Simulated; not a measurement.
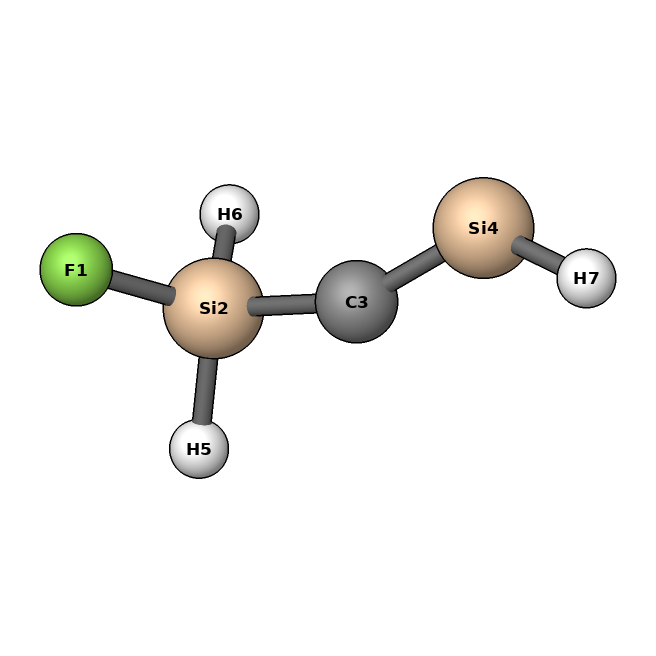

The questions are on Mulliken charges. Computed geometry: PBE0-D4/def2-TZVP optimisation. No frequency run is at hand to confirm it as a minimum. Level of theory: RKS PBE0-D4/def2-TZVP.

Give the Mulliken charges atom by atom.

```
atom  value (e)
  F1      −0.32
 Si2       0.48
  C3      −0.24
 Si4       0.08
  H5      −0.04
  H6      −0.04
  H7       0.07
```

Mulliken values depend strongly on the basis set and can even reverse the polarity of a bond.

Cost: the PBE0-D4/def2-TZVP run behind this (7 atoms in its input) took 10 s (wall time) on 2 threads of AMD EPYC 9R45. The host was shared, so the time is rough. The program was a development build.
